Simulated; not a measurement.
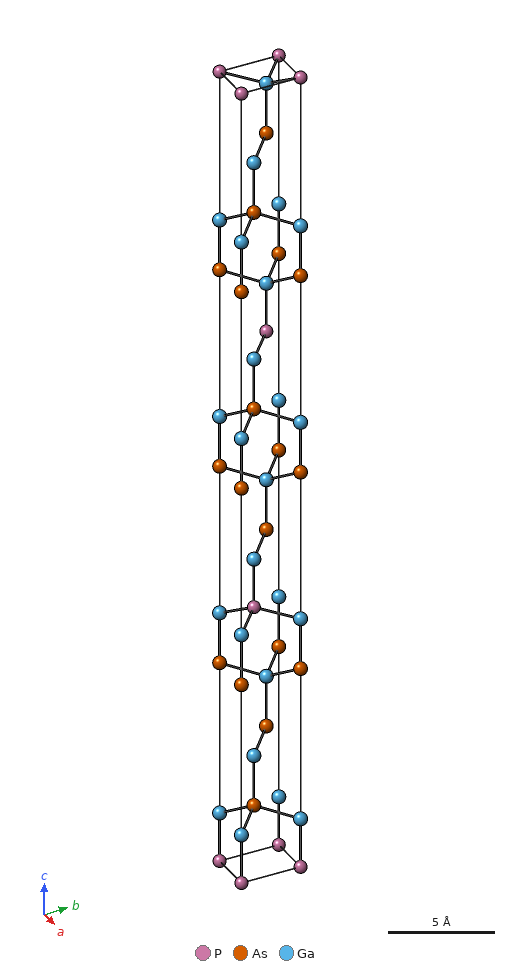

Crystal structure, ball-and-stick style, seen slightly off an axis. The wireframe shows the conventional unit cell.

Ga$_{4}$As$_{3}$P, space group R3m (No. 160), a = 3.970 Å, b = 3.970 Å, c = 38.866 Å, α = 90.00°, β = 90.00°, γ = 120.00°. Source of the structure: a structure type filled with these elements by a generator (whether the compound takes this form wasn't checked). Earlier steps of the study, as a rule a relaxation of our own, may have changed the cell and positions, so they can lie some per cent off the listed ones. The program was used for an electronic-structure calculation on it.

This one geometry was computed with an electronic-structure code (DFT, plane waves, PAW) at four levels of theory: PBE, r2SCAN, HSE06 and PBE0. It was relaxed beforehand with r2SCAN.

### Which level gives the highest pressure at this volume, and what does that say about its equilibrium volume?

Highest: PBE (2.7 GPa), which points to the largest equilibrium volume. Lowest, with the smallest volume: r2SCAN (0.0 GPa). Levels within 0.5 GPa of each other can't be told apart.

### How does the band gap change with the level of theory?

PBE: a gap of 0.72 eV, direct; r2SCAN: a gap of 1.20 eV, direct; HSE06: a gap of 1.63 eV, direct; PBE0: a gap of 2.26 eV, direct.

### Collect the results in a table.

| level | cutoff (eV) | k-mesh of the run's cell | gap (eV) | pressure (GPa) |
| --- | --- | --- | --- | --- |
| PBE | 420 | 8×8×8 | 0.72 | 2.7 |
| r2SCAN | 500 | 8×8×8 | 1.20 | 0.0 |
| HSE06 | 420 | 4×4×4 | 1.63 | 0.8 |
| PBE0 | 420 | 4×4×4 | 2.26 | 0.6 |

Gaps are taken on the k-mesh, the band path or extra points of each run.

Wall time of the runs with 8 atoms in the input: PBE band structure, 30 s; r2SCAN single point, 45 s; HSE06 single point, 5 min; PBE0 single point, 5.1 min. They ran on 4 threads of Arm Neoverse V1. Launch command: `dft run input.yaml --threads 4 --pin off --max-ram 6451MiB --backend cpu --events-out ev --progress --plain --runs-dir out`. Each time covers all that its run computed. The hosts were shared, and the program was a development build.
